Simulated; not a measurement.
## Single-point calculation of SnH$_{2}$ClO$_{2}$

- system: SnH$_{2}$ClO$_{2}$, multiplicity 2, SMILES [OH][Sn]([OH])[Cl]
- method: revPBE/def2-SVP, UKS, core potentials def2-SVP

The geometry comes from this level: PBE0-D4/def2-TZVP.

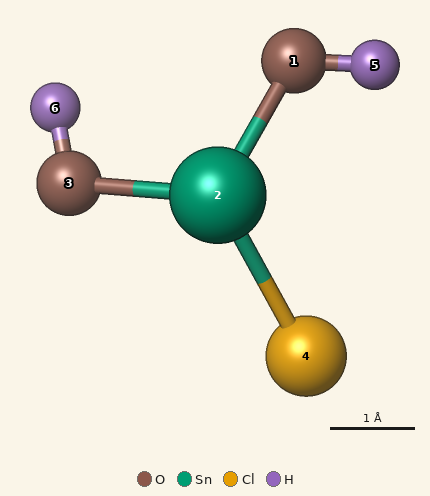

Figure 1. The structure (ball-and-stick view, seen on its broad side; atoms are numbered from 1 in the order of the input). Sticks mark near contacts.

## Input file
```yaml
crystal:
  periodic: [false, false, false]
  atoms:
    - {symbol: O, position_ang: [-0.447400, 1.400500, -0.158300]}
    - {symbol: Sn, position_ang: [0.371800, -0.318200, -0.659700]}
    - {symbol: O, position_ang: [1.256500, -0.847900, 1.007700]}
    - {symbol: Cl, position_ang: [-1.328200, -1.877100, -1.106600]}
    - {symbol: H, position_ang: [-1.182700, 1.666400, -0.718500]}
    - {symbol: H, position_ang: [1.372100, -0.087800, 1.589200]}
basis:
  gaussian:
    orbitals: def2-SVP
magnetization:
  spin_polarized: true
  initial_magnetization: 1
hamiltonian:
  xc: {name: revPBE}
accuracy: high
output:
  orbitals: {seedname: orbitals}
```

Machine: 1 thread of Intel Xeon @ 2.50GHz (Skylake/Cascade Lake), 32 GiB of memory available, shared host.

Command:
```bash
dft run input.yaml --threads 1 --pin off --max-ram 2610MiB --events-out events.jsonl --progress --plain --runs-dir runs
```

## The program's output
```
Functional definition: revPBE
  name "revPBE"
  parameter kappa = 1.245
  parameter beta = 0.06672455060314922
  exchange = pbe_x(kappa = kappa, mu = beta*pi^2/3)
  correlation = pbe_c(beta = beta)
1801 factors; integrals over basis functions are off by at most 3.3e-9 eV
mean field evaluation 1: about -22459.9064 eV, gradient 5.7e1 eV
mean field evaluation 2: about -22330.0896 eV, gradient 1.6e2 eV
mean field evaluation 4: about -22470.7457 eV, gradient 1.6e1 eV
mean field evaluation 8: about -22472.3222 eV, gradient 1.8e-1 eV
mean field evaluation 16: about -22472.3228 eV, gradient 4.6e-5 eV
mean field -22472.32276917 eV, -825.8426294796 hartree, gradient 2.9e-8 eV, S^2 0.751940; 0 other end points of the search recorded, 0 dependent functions left out
reference -22472.32277340 eV, -825.8426296351 hartree; 29, 28 occupied and 53, 54 virtual orbitals, 1801 factors
Total energy: -22472.32277340 eV, -825.8426296351 hartree
```

## Results in brief

- outcome: converged
- total energy: −825.842630 hartree
- basis functions: 82
- ⟨S²⟩: 0.752
- SCF solution under orbital rotations: stable
- HOMO (either spin): −5.65 eV
- LUMO (either spin): −4.76 eV
- wall time: 12 s
- peak memory: 0.28 GiB
